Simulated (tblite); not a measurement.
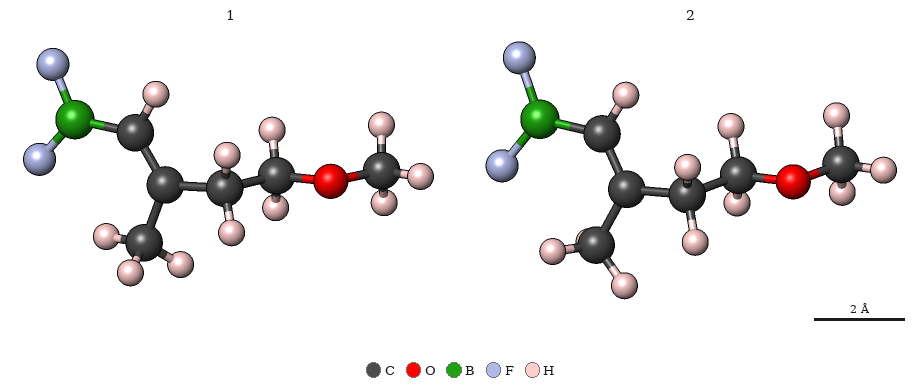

Two geometries of C$_{6}$H$_{11}$BF$_{2}$O, drawn at one scale. One is the start of a relaxation, the other its converged end. The picture is a ball-and-stick view, seen face on.

Theory: tblite, GFN2-xTB geometry optimisation, gas phase. 

**Which of the two is the end point?**

Structure 1 is the relaxed one. The largest moves after the best rigid fit, 1.00 Å, are those of H atoms. By element the largest moves are H 1.00 Å, F 0.21 Å, C 0.20 Å, B 0.11 Å, O 0.06 Å. Near-neighbour distances that change, for instance: B–F 1.453 → 1.326 Å, C–H 1.127 → 1.090 Å, B–C 1.570 → 1.537 Å, C–H 1.108 → 1.083 Å. Bond angles that change, for instance: F–B–F 118.5° → 112.7°, C–C–C 119.6° → 114.9°, C–B–F 122.0° → 126.4°. Among other motions, groups turn about C–C by about 45°. After 146 geometry steps the energy has fallen by 17.1 kcal/mol.

The GFN2-xTB geometry optimisation behind this (21 atoms in its input) needed 1.1 s of wall time on one thread of Arm Neoverse V1, with a peak memory of 0.18 GiB. The host was shared, so the time is rough.
